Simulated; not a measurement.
Run report: Ge2H5Cl3, geometry relaxation (part 1 of 2)

Ge2H5Cl3, computed with RHF/def2-SVP.

The input holds or restrains some coordinates. It belongs to a series of runs on one base structure; here: pulled along the bonds that form and break, towards end A. Figures and captions count atoms from 1; the log counts them from 0 in places.

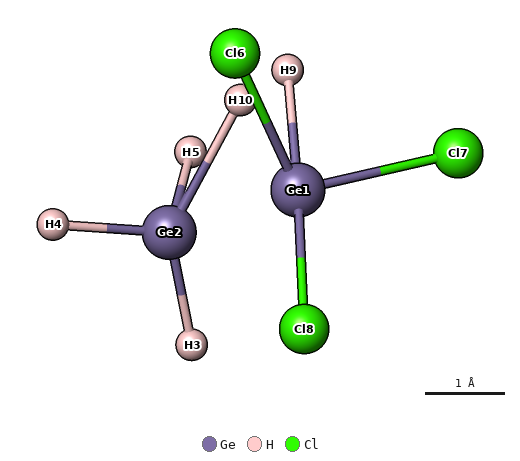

Fig. 1: The input geometry (ball-and-stick view, seen at a tilt; atoms are numbered from 1 in the order of the input). Sticks mark near contacts. Bond lengths as drawn: Cl–Ge 2.22 Å and Ge–H 1.55 to 1.96 Å.

Input file
```yaml
crystal:
  periodic: [false, false, false]
  atoms:
    - { symbol: Ge, position_ang: [0.0, 0.0, 0.0] }
    - { symbol: Ge, position_ang: [0.0, 0.0, 2.75] }
    - { symbol: H, position_ang: [-1.3958, -0.4318, 3.2674] }
    - { symbol: H, position_ang: [1.0719, -0.9929, 3.2674] }
    - { symbol: H, position_ang: [0.324, 1.4247, 3.2674] }
    - { symbol: Cl, position_ang: [2.0935, 0.0, -0.7393] }
    - { symbol: Cl, position_ang: [-1.0456, 1.8115, -0.7393] }
    - { symbol: Cl, position_ang: [-1.0456, -1.8115, -0.7393] }
    - { symbol: H, position_ang: [0.9702, 1.4632, 0.5833] }
    - { symbol: H, position_ang: [0.8564, 1.2915, 1.5485] }
basis:
  gaussian: { orbitals: def2-SVP }
hamiltonian:
  xc: hf
relax:
  f_tol: 0.15
  max_steps: 25
  restrain:
    - { distance: [0, 8], at: 2.75, k: 30.0 }
    - { distance: [9, 1], at: 2.75, k: 30.0 }
    - { distance: [0, 1], at: 2.4, k: 30.0 }
    - { distance: [9, 8], at: 0.66, k: 30.0 }
output:
  orbitals: {}
```

Machine: 4 threads of Intel Xeon @ 2.90GHz (Ice Lake), 32 GiB of memory available, shared host.

Launched with:
```bash
dft run input.yaml --threads 4 --pin off --max-ram 5120MiB --backend cpu --events-out ev --progress --plain --runs-dir out
```

Output
```
The last accepted step is kept in [file] (removed where the run ends without a failure and the disk answers)
Engine: dft, x86_64-unknown-linux-gnu
Functional definition: HF
  exchange = exact_x
  correlation = 0
1460 factors; integrals over basis functions are off by at most 3.3e-4 eV
mean field evaluation 1: about -150507.9251 eV, gradient 2.5e1 eV
mean field evaluation 2: about -150507.9725 eV, gradient 2.5e1 eV
mean field evaluation 4: about -150510.2786 eV, gradient 2.9e0 eV
mean field evaluation 8: about -150510.3244 eV, gradient 7.1e-4 eV
mean field -150510.32443587 eV, -5531.1524034561 hartree, gradient 2.5e-5 eV, S^2 0.000000; 0 other end points of the search recorded, 0 dependent functions left out
the calculation of the forces begins
reference -150510.32443587 eV, -5531.1524034561 hartree; 60, 60 occupied and 83, 83 virtual orbitals, 1460 factors
relax step   1: F+E_penalty+E_count = -150510.32443587 eV  Δ(F+E_penalty+E_count) = +0.000e0 eV  max|allowed force component| = 5.766e0 eV/Å  E_restraint = 24.93193026 eV  max|allowed force component, restraints' pulls added| = 2.986e1 eV/Å  Δτ_max = 0.0000 Å  (36 SCF iters, accepted)
  distance Ge 0 - H 8 = 1.8500 Å
  distance H 9 - Ge 1 = 1.9609 Å
  distance Ge 0 - Ge 1 = 2.7500 Å
  distance H 9 - H 8 = 0.9869 Å
these checks for a lower state are left out or cut short: starts, cluster_reference, orbital_swaps, neighbouring_geometries, increment
1460 factors; integrals over basis functions are off by at most 3.0e-4 eV
mean field evaluation 16: about -150512.0439 eV, gradient 3.4e-3 eV
mean field -150512.04391346 eV, -5531.2155930921 hartree, gradient 4.7e-5 eV, S^2 0.000000; 0 other end points of the search recorded, 0 dependent functions left out
[... from here on the field's lines of each further geometry are left out, up to the last ...]
relax step   2: F+E_penalty+E_count = -150512.04391346 eV  Δ(F+E_penalty+E_count) = -1.719e0 eV  max|allowed force component| = 1.535e0 eV/Å  E_restraint = 10.92679246 eV  max|allowed force component, restraints' pulls added| = 1.458e1 eV/Å  Δτ_max = 0.1948 Å  (33 SCF iters, accepted)
relax step   3: F+E_penalty+E_count = -150512.24178497 eV  Δ(F+E_penalty+E_count) = -1.979e-1 eV  max|allowed force component| = 3.134e0 eV/Å  E_restraint = 3.21189785 eV  max|allowed force component, restraints' pulls added| = 9.056e0 eV/Å  Δτ_max = 0.1934 Å  (34 SCF iters, accepted)
relax step   4: F+E_penalty+E_count = -150512.73841776 eV  Δ(F+E_penalty+E_count) = -4.966e-1 eV  max|allowed force component| = 3.388e0 eV/Å  E_restraint = 0.51181345 eV  max|allowed force component, restraints' pulls added| = 4.292e0 eV/Å  Δτ_max = 0.1948 Å  (35 SCF iters, accepted)
relax step   5: F+E_penalty+E_count = -150513.52005548 eV  Δ(F+E_penalty+E_count) = -7.816e-1 eV  max|allowed force component| = 2.252e0 eV/Å  E_restraint = 0.03398110 eV  max|allowed force component, restraints' pulls added| = 1.369e0 eV/Å  Δτ_max = 0.1939 Å  (32 SCF iters, accepted)
relax step   6: F+E_penalty+E_count = -150513.72136252 eV  Δ(F+E_penalty+E_count) = -2.013e-1 eV  max|allowed force component| = 8.829e-1 eV/Å  E_restraint = 0.07116557 eV  max|allowed force component, restraints' pulls added| = 7.408e-1 eV/Å  Δτ_max = 0.1946 Å  (34 SCF iters, accepted)
relax step   7: F+E_penalty+E_count = -150513.77448091 eV  Δ(F+E_penalty+E_count) = -5.312e-2 eV  max|allowed force component| = 1.363e0 eV/Å  E_restraint = 0.04619604 eV  max|allowed force component, restraints' pulls added| = 1.391e-1 eV/Å  Δτ_max = 0.1995 Å  (32 SCF iters, accepted)
relax step   8: F+E_penalty+E_count = -150513.81229291 eV  Δ(F+E_penalty+E_count) = -3.781e-2 eV  max|allowed force component| = 6.490e-1 eV/Å  E_restraint = 0.11101272 eV  max|allowed force component, restraints' pulls added| = 1.907e0 eV/Å  Δτ_max = 0.1944 Å  (32 SCF iters, rejected (line search))
relax step   9: F+E_penalty+E_count = -150513.79376126 eV  Δ(F+E_penalty+E_count) = -1.928e-2 eV  max|allowed force component| = 1.039e0 eV/Å  E_restraint = 0.05296074 eV  max|allowed force component, restraints' pulls added| = 4.646e-1 eV/Å  Δτ_max = 0.0949 Å  (34 SCF iters, accepted)
relax step  10: F+E_penalty+E_count = -150513.80209678 eV  Δ(F+E_penalty+E_count) = -8.336e-3 eV  max|allowed force component| = 1.133e0 eV/Å  E_restraint = 0.04913812 eV  max|allowed force component, restraints' pulls added| = 2.809e-1 eV/Å  Δτ_max = 0.1000 Å  (33 SCF iters, accepted)
relax step  11: F+E_penalty+E_count = -150513.82264061 eV  Δ(F+E_penalty+E_count) = -2.054e-2 eV  max|allowed force component| = 9.994e-1 eV/Å  E_restraint = 0.05602275 eV  max|allowed force component, restraints' pulls added| = 4.237e-1 eV/Å  Δτ_max = 0.1477 Å  (33 SCF iters, accepted)
relax step  12: F+E_penalty+E_count = -150513.83832554 eV  Δ(F+E_penalty+E_count) = -1.568e-2 eV  max|allowed force component| = 7.697e-1 eV/Å  E_restraint = 0.08249681 eV  max|allowed force component, restraints' pulls added| = 1.084e0 eV/Å  Δτ_max = 0.1999 Å  (32 SCF iters, rejected (line search))
relax step  13: F+E_penalty+E_count = -150513.82744813 eV  Δ(F+E_penalty+E_count) = -4.808e-3 eV  max|allowed force component| = 1.136e0 eV/Å  E_restraint = 0.04822297 eV  max|allowed force component, restraints' pulls added| = 1.773e-1 eV/Å  Δτ_max = 0.1000 Å  (33 SCF iters, accepted)
relax step  14: F+E_penalty+E_count = -150513.83348631 eV  Δ(F+E_penalty+E_count) = -6.038e-3 eV  max|allowed force component| = 1.148e0 eV/Å  E_restraint = 0.04639359 eV  max|allowed force component, restraints' pulls added| = 1.100e-1 eV/Å  Δτ_max = 0.0960 Å  (33 SCF iters, accepted)
relax step  15: F+E_penalty+E_count = -150513.84570919 eV  Δ(F+E_penalty+E_count) = -1.222e-2 eV  max|allowed force component| = 6.841e-1 eV/Å  E_restraint = 0.06541709 eV  max|allowed force component, restraints' pulls added| = 7.427e-1 eV/Å  Δτ_max = 0.1488 Å  (33 SCF iters, rejected (line search))
relax step  16: F+E_penalty+E_count = -150513.84411293 eV  Δ(F+E_penalty+E_count) = -1.063e-2 eV  max|allowed force component| = 8.117e-1 eV/Å  E_restraint = 0.05552296 eV  max|allowed force component, restraints' pulls added| = 4.713e-1 eV/Å  Δτ_max = 0.0730 Å  (34 SCF iters, accepted)
the calculation of the forces begins
reference -150513.83717158 eV, -5531.2814941124 hartree; 60, 60 occupied and 83, 83 virtual orbitals, 1460 factors
relax step  17: F+E_penalty+E_count = -150513.83717158 eV  Δ(F+E_penalty+E_count) = +6.941e-3 eV  max|allowed force component| = 1.125e0 eV/Å  E_restraint = 0.04343129 eV  max|allowed force component, restraints' pulls added| = 8.567e-3 eV/Å  Δτ_max = 0.0640 Å  (34 SCF iters, accepted)
  distance Ge 0 - H 8 = 2.7612 Å
  distance H 9 - Ge 1 = 2.7583 Å
  distance Ge 0 - Ge 1 = 2.4157 Å
  distance H 9 - H 8 = 0.7095 Å
1460 factors; integrals over basis functions are off by at most 2.8e-4 eV
mean field evaluation 128: about -150513.2997 eV, gradient 1.5e1 eV
```

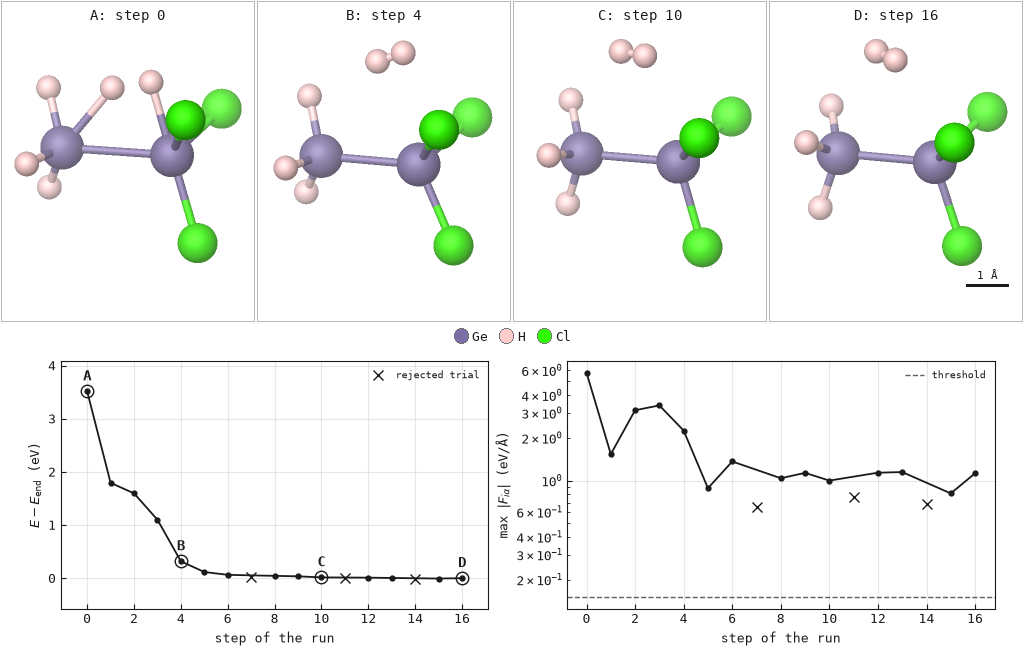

Fig. 2: Frames of the restrained relaxation (ball-and-stick view, seen at a tilt) above the curves, on which the letters mark them (the first geometry is step 0 here and step 1 in the log).

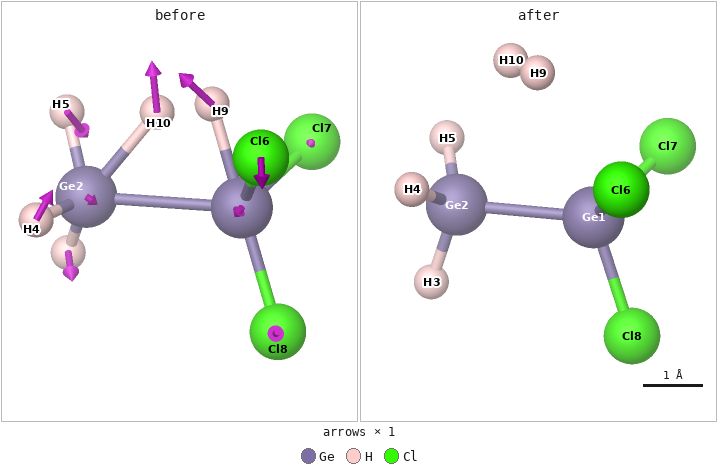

Fig. 3: Before (left) and after (right) the restrained relaxation, at one scale (ball-and-stick view, seen at a tilt). The pink arrows give the displacements, at true length. The largest moves after the best rigid fit, 0.92 Å, are those of H9 and H10. Largest moves by element: H 0.92 Å, Cl 0.56 Å, Ge 0.26 Å. Distances before and after: Ge1–H9 1.850 → 2.761 Å, Ge2–H10 1.961 → 2.758 Å, Ge1–Ge2 2.750 → 2.416 Å, H9–H10 0.987 → 0.710 Å. New bonds form: H9–H10 (0.99 → 0.71 Å). Among the angles that change: Ge2–Ge1–Cl6 109.5° → 114.2°, Cl6–Ge1–Cl8 109.5° → 105.4°, Ge2–Ge1–Cl7 109.5° → 113.1°. After 16 geometry steps the energy has fallen by 3.513 eV. The largest force component goes from 5.8 to 1.1 eV/Å. The line search rejected the trial steps at points 7, 11, 14 (counted from 0) and went back. (Atoms are counted from 1 in the order of the input.)

```
mean field -150513.83717158 eV, -5531.2814941124 hartree, gradient 2.5e-5 eV, S^2 0.000000; 1 other end points of the search recorded, 0 dependent functions left out
the calculation of the forces begins
reference -150513.83717158 eV, -5531.2814941124 hartree; 60, 60 occupied and 83, 83 virtual orbitals, 1460 factors
Total energy: -150513.83717158 eV, -5531.2814941124 hartree
Atom 0 at    -0.181310    -0.133534     0.154612 Å, force    -0.236570    -0.230529    -0.568040 eV/Å
Atom 1 at    -0.112624    -0.060817     2.568196 Å, force    -0.125929    -0.179397     0.549825 eV/Å
Atom 2 at    -1.138422    -1.075237     3.077200 Å, force     0.003233    -0.004004     0.003392 eV/Å
Atom 3 at     1.295412    -0.441182     3.020465 Å, force     0.001008     0.005906     0.000208 eV/Å
Atom 4 at    -0.482463     1.347486     3.026299 Å, force    -0.004961     0.000158    -0.002834 eV/Å
Atom 5 at     1.741892    -0.439516    -0.774544 Å, force     0.000519    -0.002078     0.001987 eV/Å
Atom 6 at    -1.026801     1.642567    -0.721661 Å, force     0.002456     0.007955    -0.002609 eV/Å
Atom 7 at    -1.409190    -1.776022    -0.519081 Å, force    -0.008266    -0.004969    -0.000618 eV/Å
Atom 8 at     1.703298     1.684883     1.029840 Å, force     0.784168    -0.456406    -1.106106 eV/Å
Atom 9 at     1.439208     2.006071     1.604774 Å, force    -0.415658     0.863364     1.124793 eV/Å
Dipole moment:     0.075741     0.083484     0.672712 e Å
```

Trajectory as extended XYZ (Å, eV, eV/Å), 17 frames, from step=1 to step=17
```
10
Properties=species:S:1:pos:R:3:forces:R:3 step=1 energy=-150510.32444
Ge    0.0000    0.0000    0.0000   -1.0712  -1.6015   1.6391
Ge    0.0000    0.0000    2.7500   -1.3133  -1.9207  -0.3298
H    -1.3958   -0.4318    3.2674    0.2860   0.0942  -0.0174
H     1.0719   -0.9929    3.2674   -0.1522   0.2782  -0.2469
H     0.3240    1.4247    3.2674   -0.0785  -0.2317  -0.3216
Cl    2.0935    0.0000   -0.7393   -0.8652  -0.4999  -0.2592
Cl   -1.0456    1.8115   -0.7393    0.2806  -0.9846   0.0295
Cl   -1.0456   -1.8115   -0.7393    0.3942   0.6760  -0.1658
H     0.9702    1.4632    0.5833    1.0550   1.6634   5.4380
H     0.8564    1.2915    1.5485    1.4647   2.5266  -5.7660
10
Properties=species:S:1:pos:R:3:forces:R:3 step=2 energy=-150512.04391
Ge   -0.0743   -0.1123    0.0455    0.6973   1.1107   1.0724
Ge   -0.0580   -0.0870    2.7476    0.7951   0.9533  -0.5551
H    -1.4031   -0.4351    3.2708   -0.8042  -0.4083   0.2617
H     1.0712   -0.9932    3.2660   -0.2029  -0.0897  -0.2424
H     0.3200    1.4108    3.2604   -0.4934  -1.3590  -0.6020
Cl    2.0759   -0.0056   -0.7377   -1.5309  -0.6320   0.0940
Cl   -1.0404    1.7951   -0.7359    0.3810  -1.5351   0.2939
Cl   -1.0496   -1.8183   -0.7450   -0.2225  -0.3673  -0.4792
H     1.0582    1.5963    0.6873    0.6035   0.9491   1.2880
H     0.9291    1.4040    1.4070    0.7771   1.3782  -1.1312
10
Properties=species:S:1:pos:R:3:forces:R:3 step=3 energy=-150512.24178
Ge   -0.1424   -0.2137    0.1222    1.9102   3.0314   0.1827
Ge   -0.1022   -0.1593    2.7184    1.7124   2.1173  -0.0623
H    -1.4275   -0.4490    3.2760   -1.1616  -0.5878   0.3342
H     1.0647   -1.0000    3.2595   -0.2993  -0.2827  -0.2921
H     0.3046    1.3709    3.2453   -0.6704  -1.7412  -0.7954
Cl    2.0350   -0.0213   -0.7296   -1.8540  -0.8285   0.4408
Cl   -1.0318    1.7554   -0.7249    0.3120  -1.8784   0.5920
Cl   -1.0621   -1.8392   -0.7578   -0.6840  -1.1555  -0.7122
H     1.1633    1.7560    0.7164    1.0112   1.5485  -2.8218
H     1.0274    1.5549    1.3407   -0.2766  -0.2230   3.1341
```

Timing: the run behind this (10 atoms in its input) took 45 s of wall time on 4 threads of Intel Xeon Platinum 8375C (Ice Lake). The machine was shared with other jobs. The program was a development build.
